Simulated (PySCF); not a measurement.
Run report: C$_{3}$H$_{7}$F$_{3}$N (charge +1), NMR shielding calculation

C$_{3}$H$_{7}$F$_{3}$N, charge +1, SMILES C[NH2+]CC(F)(F)F, computed with GIAO PBE0/pcSseg-1 NMR shielding, non-relativistic, gas phase (PySCF 2.14.0).

The geometry comes from this level: GFN2-xTB. Figures and captions count atoms from 1; the log counts them from 0 in places.

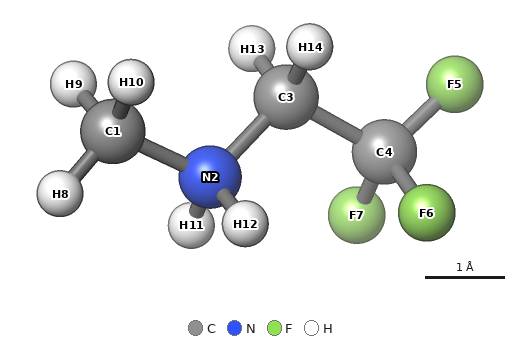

Fig. 1: The input geometry (ball-and-stick view, seen at a tilt; atoms are numbered from 1 in the order of the input).

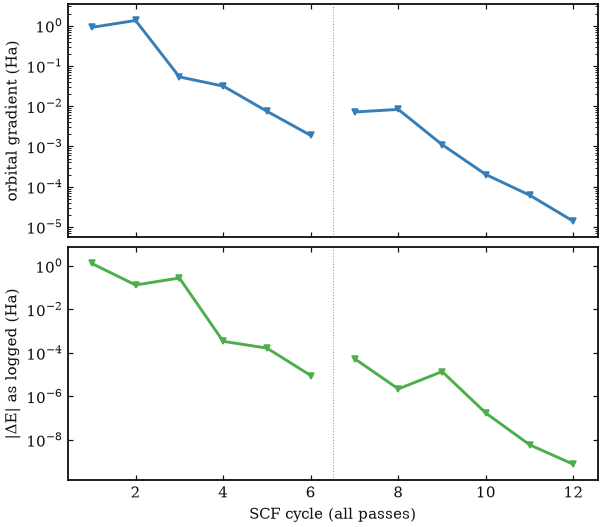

Fig. 2: Convergence of the self-consistent field: orbital gradient and size of the energy change against the SCF cycle. The dotted line marks the change from a coarse to the final integration grid. The first 6 cycles use a coarse grid, the final grid takes over at cycle 7, and the field converges after 12 cycles in all.

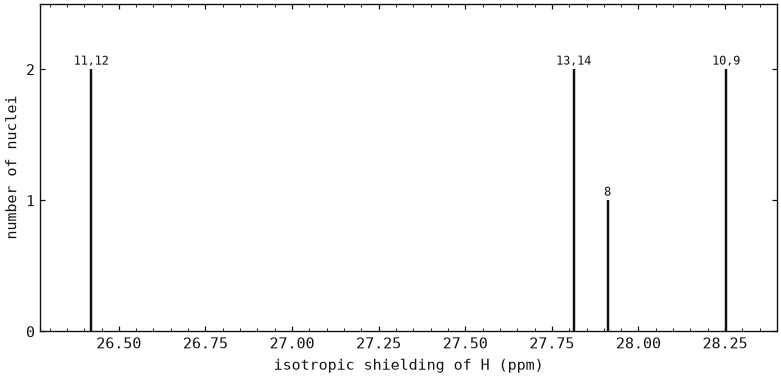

Fig. 3: Isotropic shieldings of the hydrogen nuclei in this fixed geometry, labelled by atom number; shielding grows to the right, so chemical shift grows to the left. The least shielded is H11 (26.4 ppm), the most shielded H9 (28.3 ppm).

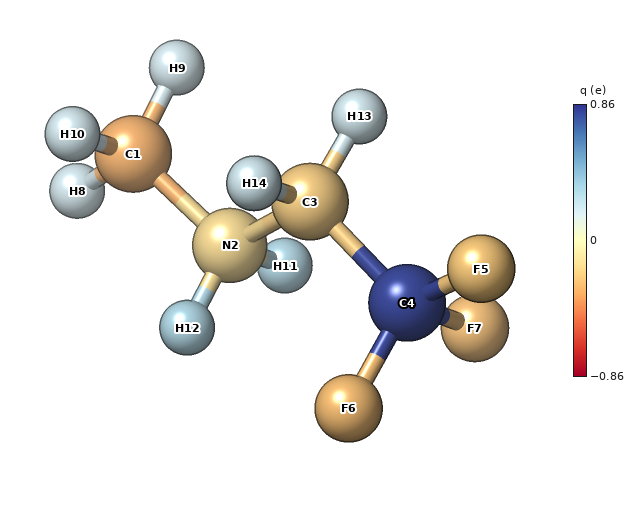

Fig. 4: IAO charges, as the colour of each atom (ball-and-stick view, seen at a tilt; atoms are numbered from 1 in the order of the input). By element: C −0.33 to +0.82, N −0.18, F −0.27 to −0.23 and H +0.20 to +0.33 e.

These pictures come from the run below.

## The input
```
{"job": {"kind": "nmr", "xc": "PBE0", "basis": "pcSseg-1"}, "charge": 1, "multiplicity": 1}
C      1.911806    -0.005473     0.036012
N      0.516446    -0.492475    -0.038047
C     -0.468189     0.589253    -0.258463
C     -1.886679    -0.012930    -0.321369
F     -2.804041     0.906803    -0.514600
F     -1.944881    -0.915366    -1.307287
F     -2.143582    -0.667259     0.817100
H      2.590807    -0.840123     0.198796
H      2.020470     0.698393     0.859044
H      2.185270     0.491831    -0.892755
H      0.282541    -0.988561     0.836717
H      0.437389    -1.181873    -0.802594
H     -0.433146     1.312294     0.562770
H     -0.264888     1.105014    -1.202469
```

The first line tells a small driver script what to run in PySCF; the rest is the geometry in Å.

Launched with:
```bash
OMP_NUM_THREADS=1 python <driver script> task.json out
```

## The program's output
```
coarse grid: 11920 points
cycle   1  E = -471.8335054892  dE =  1.301e+00  |g| = 9.069e-01  |ddm| = 3.037e+00
cycle   2  E = -471.7007688174  dE =  1.327e-01  |g| = 1.347e+00  |ddm| = 1.163e+00
cycle   3  E = -471.9795882633  dE = -2.788e-01  |g| = 5.338e-02  |ddm| = 6.423e-01
cycle   4  E = -471.9799276624  dE = -3.394e-04  |g| = 3.161e-02  |ddm| = 5.476e-02
cycle   5  E = -471.9800936820  dE = -1.660e-04  |g| = 7.476e-03  |ddm| = 2.066e-02
cycle   6  E = -471.9801027941  dE = -9.112e-06  |g| = 1.880e-03  |ddm| = 4.323e-03
final grid: 117032 points
cycle   7  E = -472.0364644097  dE = -5.436e-05  |g| = 7.179e-03  |ddm| = 2.317e-02
cycle   8  E = -472.0364622086  dE =  2.201e-06  |g| = 8.320e-03  |ddm| = 9.596e-03
cycle   9  E = -472.0364760335  dE = -1.382e-05  |g| = 1.109e-03  |ddm| = 4.904e-03
cycle  10  E = -472.0364762035  dE = -1.699e-07  |g| = 2.003e-04  |ddm| = 6.931e-04
cycle  11  E = -472.0364762093  dE = -5.894e-09  |g| = 6.162e-05  |ddm| = 1.270e-04
cycle  12  E = -472.0364762101  dE = -7.477e-10  |g| = 1.381e-05  |ddm| = 4.743e-05
converged SCF energy = -472.0364762101

GIAO shielding tensors (ppm)
atom      isotropic    diamagn.    paramagn.     s11        s22        s33       span
  0 C      149.230     245.352     -96.121    126.218    131.035    190.438     64.220
  1 N      209.398     323.147    -113.749    201.058    210.495    216.639     15.581
  2 C      129.634     251.738    -122.104    109.052    123.958    155.893     46.842
  3 C       58.285     243.275    -184.990     48.601     61.995     64.259     15.658
  4 F      257.528     467.802    -210.273    185.238    263.270    324.077    138.840
  5 F      258.203     473.494    -215.291    171.952    261.473    341.183    169.231
  6 F      258.133     474.132    -215.998    171.837    261.370    341.193    169.356
  7 H       27.911      26.228       1.683     23.247     25.009     35.475     12.228
  8 H       28.253      27.748       0.505     23.867     26.090     34.803     10.936
  9 H       28.253      27.460       0.793     23.866     26.090     34.803     10.937
 10 H       26.419      31.820      -5.401     18.439     25.558     35.260     16.821
 11 H       26.421      31.180      -4.759     18.443     25.558     35.262     16.818
 12 H       27.813      30.219      -2.406     23.623     27.797     32.018      8.395
 13 H       27.813      29.841      -2.028     23.623     27.794     32.022      8.399
```

## Key numbers

```tsv
quantity	value
outcome	converged
total energy	−472.036476 hartree
HOMO	−15.83 eV
LUMO	−4.78 eV
isotropic shielding, C	58.3 to 149.2 ppm
isotropic shielding, N	209.4 ppm
isotropic shielding, F	257.5 to 258.2 ppm
isotropic shielding, H	26.4 to 28.3 ppm
hardware	1 CPU thread, shared host
wall time	15 s
peak memory	0.71 GiB
```

Hardware: one thread of Arm Neoverse V1. The machine was shared with other jobs.
